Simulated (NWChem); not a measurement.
## Energy and gradient calculation of GePH3F (part 1 of 3)

- system: GePH3F, multiplicity 2
- method: HF/3-21G, UHF (NWChem 7.3.0)

The geometry comes from this level: GFN2-xTB.

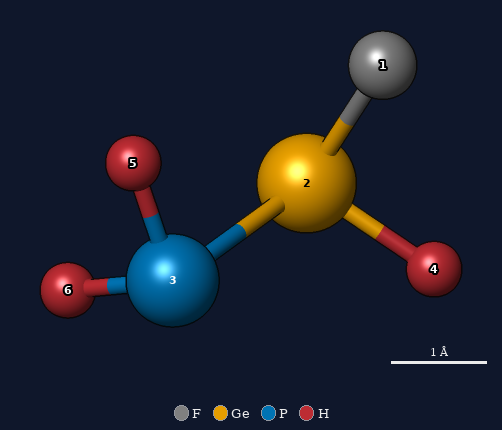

Fig. 1: The structure (ball-and-stick view, seen at a tilt; atoms are numbered from 1 in the order of the input). Sticks mark near contacts.

**Input file**
```
START fgeh3p
memory stack 880 mb heap 220 mb global 1100 mb
GEOMETRY units au noautosym nocenter noautoz
  F   -2.29573378  -3.10931757   0.51357087
  Ge   0.00899510  -1.55072816  -1.48893411
  P    0.51170004   2.28191988   0.89761991
  H   -2.05957471  -0.96170052  -3.67302287
  H    0.71100945   0.96447842   3.16285351
  H    3.12362280   2.37532905   0.58793159
END
BASIS spherical bse
  F library 3-21G
  Ge library 3-21G
  P library 3-21G
  H library 3-21G
END
SCF
  doublet
  uhf
  thresh 1e-08
  maxiter 80
END
TASK scf gradient
```

Run on 1 thread of Intel Xeon (Granite Rapids), 16 GiB of memory available, shared host.

Run as:
```bash
nwchem fgeh3p.nw > fgeh3p.out
```

**Log**
```
Northwest Computational Chemistry Package (NWChem) 7.3.0
             --------------------------------------------------------

           Job information
           ---------------

    nwchem branch   = 7.3.0
    use scalapack   = T
    input           = fgeh3p.nw
    prefix          = fgeh3p.
    data base       = ./fgeh3p.db
    status          = startup
    nproc           =        1

           Memory information
           ------------------

    heap     =     28835840 doubles =      220.0 Mbytes
    stack    =    115343357 doubles =      880.0 Mbytes
    global   =    144179200 doubles =     1100.0 Mbytes (distinct from heap & stack)
    total    =    288358397 doubles =     2200.0 Mbytes
    verify   = yes
    hardfail = no

           Directory information
           ---------------------

  0 permanent = .
  0 scratch   = .

                                NWChem Input Module
                                -------------------

                             Geometry "geometry" -> ""
                             -------------------------

 Output coordinates in a.u. (scale by  1.000000000 to convert to a.u.)

  No.       Tag          Charge          X              Y              Z
 ---- ---------------- ---------- -------------- -------------- --------------
    1 F                    9.0000    -2.29573378    -3.10931757     0.51357087
    2 Ge                  32.0000     0.00899510    -1.55072816    -1.48893411
    3 P                   15.0000     0.51170004     2.28191988     0.89761991
    4 H                    1.0000    -2.05957471    -0.96170052    -3.67302287
    5 H                    1.0000     0.71100945     0.96447842     3.16285351
    6 H                    1.0000     3.12362280     2.37532905     0.58793159

      Atomic Mass
      -----------

      F                 18.998400
      Ge                73.921900
      P                 30.973760
      H                  1.007825

 Effective nuclear repulsion energy (a.u.)     253.1971941958

            Nuclear Dipole moment (a.u.)
            ----------------------------
        X                 Y               Z
 ---------------- ---------------- ----------------
   -10.9232026800   -41.0002541000   -29.4816928100

            XYZ format geometry
            -------------------
     6
 geometry
 F                    -1.21485009    -1.64538012     0.27177002
 Ge                    0.00476000    -0.82061006    -0.78791006
 P                     0.27078002     1.20754008     0.47500003
 H                    -1.08988008    -0.50891004    -1.94368014
 H                     0.37625002     0.51038004     1.67371012
 H                     1.65295012     1.25697009     0.31112002

 ==============================================================================
                                internuclear distances
 ------------------------------------------------------------------------------
       center one      |      center two      | atomic units |       a.u.
 ------------------------------------------------------------------------------
    2 Ge               |   1 F                |     3.42797  |     3.42797
    3 P                |   2 Ge               |     4.54286  |     4.54286
    4 H                |   2 Ge               |     3.06532  |     3.06532
    5 H                |   3 P                |     2.62805  |     2.62805
    6 H                |   3 P                |     2.63188  |     2.63188
 ------------------------------------------------------------------------------
                         number of included internuclear distances:          5
 ==============================================================================

 ==============================================================================
                                 internuclear angles
 ------------------------------------------------------------------------------
        center 1       |       center 2       |       center 3       |  degrees
 ------------------------------------------------------------------------------
    1 F                |   2 Ge               |   3 P                |    98.69
    1 F                |   2 Ge               |   4 H                |    92.86
    3 P                |   2 Ge               |   4 H                |   106.67
    2 Ge               |   3 P                |   5 H                |    92.19
    2 Ge               |   3 P                |   6 H                |    94.47
    5 H                |   3 P                |   6 H                |    92.52
 ------------------------------------------------------------------------------
                            number of included internuclear angles:          6
 ==============================================================================

                      Basis "ao basis" -> "" (spherical)
                      -----
  [basis functions not shown]

 Summary of "ao basis" -> "" (spherical)
 ------------------------------------------------------------------------------
       Tag                 Description            Shells   Functions and Types
 ---------------- ------------------------------  ------  ---------------------
 F                           3-21G                   5        9   3s2p
 Ge                          3-21G                  10       22   5s4p1d
 P                           3-21G                   7       13   4s3p
 H                           3-21G                   2        2   2s

                                 NWChem SCF Module
                                 -----------------

  ao basis        = "ao basis"
  functions       =    50
  atoms           =     6
  alpha electrons =    30
  beta  electrons =    29
  charge          =   0.00
  wavefunction    = UHF
  input vectors   = atomic
  output vectors  = ./fgeh3p.movecs
  use symmetry    = F
  symmetry adapt  = F

 Summary of "ao basis" -> "ao basis" (spherical)
 ------------------------------------------------------------------------------
       Tag                 Description            Shells   Functions and Types
 ---------------- ------------------------------  ------  ---------------------
 F                           3-21G                   5        9   3s2p
 Ge                          3-21G                  10       22   5s4p1d
 P                           3-21G                   7       13   4s3p
 H                           3-21G                   2        2   2s

 Forming initial guess at       0.0s

      Superposition of Atomic Density Guess
      -------------------------------------

 Sum of atomic energies:       -2504.56773494

      Non-variational initial energy
      ------------------------------

 Total energy =   -2504.850185
 1-e energy   =   -4000.057623
 2-e energy   =    1242.010243
 HOMO         =      -0.159190
 LUMO         =       0.053357

 Starting SCF solution at       0.1s

 ----------------------------------------------
         Quadratically convergent UHF

 Convergence threshold     :          1.000E-08
 Maximum no. of iterations :           80
 Integral*density screening:          1.000E-10
 ----------------------------------------------

              iter       energy          gnorm     gmax       time
             ----- ------------------- --------- --------- --------
                 1    -2504.8928198294  6.89D-01  1.79D-01      0.2
                 2    -2504.9527115311  2.07D-01  5.18D-02      0.4
                 3    -2504.9621065751  8.06D-03  2.07D-03      0.8
                 4    -2504.9621444950  5.97D-05  1.75D-05      1.5
                 5    -2504.9621444988  7.65D-09  1.90D-09      2.6

       Final UHF  results
       ------------------

         Total SCF energy =  -2504.962144498799
      One electron energy =  -3999.428962280479
      Two electron energy =   1241.269623585907
 Nuclear repulsion energy =    253.197194195773

                       Sz =      0.5000
                 Sz(Sz+1) =      0.7500
                      S^2 =      0.7691

        Time for solution =      2.5s

          Final alpha eigenvalues
          -----------------------

              1
    1 -402.7390
    2  -79.4012
    3  -51.9633
    4  -45.9759
    5  -45.9738
    6  -45.9737
    7  -26.0705
    8   -7.4757
    9   -7.1901
   10   -5.3623
   11   -5.3587
   12   -5.3570
   13   -5.1458
   14   -5.1408
   15   -5.1401
   16   -1.6002
   17   -1.5907
   18   -1.5898
   19   -1.5889
   20   -1.5866
   21   -1.4667
   22   -0.9011
   23   -0.7034
   24   -0.5782
   25   -0.5714
   26   -0.5474
   27   -0.5253
   28   -0.4460
   29   -0.4310
   30   -0.3429
   31    0.0960
   32    0.1229
   33    0.1737
   34    0.2038
   35    0.2349
   36    0.3861
   37    0.4066
   38    0.4991
   39    0.5173
   40    0.6094

          Final beta eigenvalues
          ----------------------

              1
    1 -402.7372
    2  -79.3988
    3  -51.9615
    4  -45.9734
    5  -45.9731
    6  -45.9716
    7  -26.0682
    8   -7.4730
    9   -7.1850
   10   -5.3570
   11   -5.3562
   12   -5.3503
   13   -5.1403
   14   -5.1390
   15   -5.1347
   16   -1.5976
   17   -1.5884
   18   -1.5870
   19   -1.5855
   20   -1.5840
   21   -1.4604
   22   -0.8805
   23   -0.6700
   24   -0.5709
   25   -0.5477
   26   -0.5414
   27   -0.5141
   28   -0.4332
   29   -0.3722
   30   -0.0236
   31    0.1215
   32    0.1538
   33    0.1824
   34    0.2130
   35    0.2523
   36    0.4040
   37    0.4484
   38    0.5058
   39    0.5288
   40    0.6176

                    UHF Final Alpha Molecular Orbital Analysis
                    ------------------------------------------

 Vector   20  Occ=1.000000D+00  E=-1.586556D+00
              MO Center=  4.7D-03, -8.2D-01, -7.9D-01, r^2= 1.7D-01
   Bfn.  Coefficient  Atom+Function         Bfn.  Coefficient  Atom+Function
  ----- ------------  ---------------      ----- ------------  ---------------
    29      0.666937  2 Ge d  0              31     -0.567323  2 Ge d  2
    27     -0.319899  2 Ge d -2              30      0.255762  2 Ge d  1
    28     -0.254333  2 Ge d -1

 Vector   21  Occ=1.000000D+00  E=-1.466688D+00
              MO Center= -1.1D+00, -1.6D+00,  1.5D-01, r^2= 5.9D-01
   Bfn.  Coefficient  Atom+Function         Bfn.  Coefficient  Atom+Function
  ----- ------------  ---------------      ----- ------------  ---------------
     6      0.760031  1 F  s                  1     -0.241014  1 F  s
     2      0.233325  1 F  s                 30     -0.192199  2 Ge d  1

 Vector   22  Occ=1.000000D+00  E=-9.010875D-01
              MO Center=  5.2D-01,  8.8D-01,  5.3D-01, r^2= 1.5D+00
   Bfn.  Coefficient  Atom+Function         Bfn.  Coefficient  Atom+Function
  ----- ------------  ---------------      ----- ------------  ---------------
    41      0.535504  3 P  s                 37      0.348919  3 P  s
    33     -0.334090  3 P  s

 Vector   23  Occ=1.000000D+00  E=-7.033744D-01
              MO Center= -4.2D-01, -8.1D-01, -5.3D-01, r^2= 2.9D+00
   Bfn.  Coefficient  Atom+Function         Bfn.  Coefficient  Atom+Function
  ----- ------------  ---------------      ----- ------------  ---------------
    19      0.441057  2 Ge s                 23      0.262701  2 Ge s
    15     -0.250215  2 Ge s                  6     -0.185097  1 F  s
     9     -0.172557  1 F  pz                 7      0.162580  1 F  px
     5     -0.157536  1 F  pz                46      0.157601  4 H  s

 Vector   24  Occ=1.000000D+00  E=-5.782256D-01
              MO Center= -1.1D+00, -1.5D+00,  1.2D-01, r^2= 1.0D+00
   Bfn.  Coefficient  Atom+Function         Bfn.  Coefficient  Atom+Function
  ----- ------------  ---------------      ----- ------------  ---------------
     7      0.468061  1 F  px                 3      0.408332  1 F  px
     8     -0.291525  1 F  py                 4     -0.257915  1 F  py

 Vector   25  Occ=1.000000D+00  E=-5.713694D-01
              MO Center= -8.2D-01, -1.1D+00,  2.3D-01, r^2= 2.5D+00
   Bfn.  Coefficient  Atom+Function         Bfn.  Coefficient  Atom+Function
  ----- ------------  ---------------      ----- ------------  ---------------
     8      0.382445  1 F  py                 9      0.339025  1 F  pz
     4      0.332557  1 F  py                 5      0.294516  1 F  pz

 Vector   26  Occ=1.000000D+00  E=-5.474284D-01
              MO Center=  8.8D-02,  1.3D-01,  5.5D-01, r^2= 3.7D+00
   Bfn.  Coefficient  Atom+Function         Bfn.  Coefficient  Atom+Function
  ----- ------------  ---------------      ----- ------------  ---------------
     9      0.316859  1 F  pz                48     -0.283152  5 H  s
     5      0.274652  1 F  pz                40     -0.258292  3 P  pz
    50      0.218988  6 H  s                 47     -0.196087  5 H  s
    38      0.154338  3 P  px

 Vector   27  Occ=1.000000D+00  E=-5.253387D-01
              MO Center= -4.3D-01, -6.4D-01, -6.0D-02, r^2= 3.9D+00
   Bfn.  Coefficient  Atom+Function         Bfn.  Coefficient  Atom+Function
  ----- ------------  ---------------      ----- ------------  ---------------
     8      0.301427  1 F  py                 9     -0.256628  1 F  pz
     4      0.255012  1 F  py                50      0.226616  6 H  s
     5     -0.215556  1 F  pz                46     -0.179148  4 H  s
     7      0.171234  1 F  px                22      0.171963  2 Ge pz
    38      0.167212  3 P  px

 Vector   28  Occ=1.000000D+00  E=-4.459963D-01
              MO Center= -9.9D-03,  6.2D-01, -1.2D-02, r^2= 3.3D+00
   Bfn.  Coefficient  Atom+Function         Bfn.  Coefficient  Atom+Function
  ----- ------------  ---------------      ----- ------------  ---------------
    41      0.465959  3 P  s                 38     -0.264700  3 P  px
    40     -0.246312  3 P  pz                50     -0.237922  6 H  s
    46     -0.232379  4 H  s                 48     -0.230595  5 H  s
    44     -0.210372  3 P  pz                42     -0.167365  3 P  px
    22      0.163706  2 Ge pz

 Vector   29  Occ=1.000000D+00  E=-4.309962D-01
              MO Center= -1.2D-01,  9.5D-02, -3.5D-01, r^2= 4.1D+00
   Bfn.  Coefficient  Atom+Function         Bfn.  Coefficient  Atom+Function
  ----- ------------  ---------------      ----- ------------  ---------------
    43      0.304331  3 P  py                46      0.303786  4 H  s
    20     -0.276515  2 Ge px                39      0.261519  3 P  py
     7      0.193916  1 F  px                23     -0.175604  2 Ge s
    45      0.162518  4 H  s                  3      0.156773  1 F  px

 Vector   30  Occ=1.000000D+00  E=-3.429472D-01
              MO Center=  1.7D-01, -1.8D-02, -3.0D-01, r^2= 4.3D+00
   Bfn.  Coefficient  Atom+Function         Bfn.  Coefficient  Atom+Function
  ----- ------------  ---------------      ----- ------------  ---------------
    23      0.419000  2 Ge s                 43      0.402733  3 P  py
    39      0.304319  3 P  py                20      0.270136  2 Ge px
    21     -0.256012  2 Ge py                46     -0.218390  4 H  s
    24      0.202328  2 Ge px                35     -0.150770  3 P  py

 Vector   31  Occ=0.000000D+00  E= 9.596815D-02
              MO Center=  9.4D-02, -6.4D-01, -7.7D-01, r^2= 4.7D+00
   Bfn.  Coefficient  Atom+Function         Bfn.  Coefficient  Atom+Function
  ----- ------------  ---------------      ----- ------------  ---------------
    25      1.074241  2 Ge py                41     -0.740522  3 P  s
    43      0.579422  3 P  py                23      0.559376  2 Ge s
    48      0.308072  5 H  s                 46     -0.301585  4 H  s
     6      0.280482  1 F  s                 21      0.250967  2 Ge py
    42      0.246820  3 P  px                24      0.240648  2 Ge px

 Vector   32  Occ=0.000000D+00  E= 1.229401D-01
              MO Center=  1.5D-01, -6.0D-01, -5.1D-01, r^2= 4.8D+00
   Bfn.  Coefficient  Atom+Function         Bfn.  Coefficient  Atom+Function
  ----- ------------  ---------------      ----- ------------  ---------------
    26      1.100071  2 Ge pz                46      0.584538  4 H  s
    43      0.477082  3 P  py                44      0.456851  3 P  pz
    41     -0.407275  3 P  s                 25      0.351607  2 Ge py
    48     -0.301363  5 H  s                 22      0.245017  2 Ge pz
     6     -0.237766  1 F  s                 23      0.208841  2 Ge s
```

Timing: the NWChem run behind this (6 atoms in its input) took 4.2 s (wall time) on one thread of Intel Xeon 6975P-C (Granite Rapids). The machine was shared, so the time is rough.
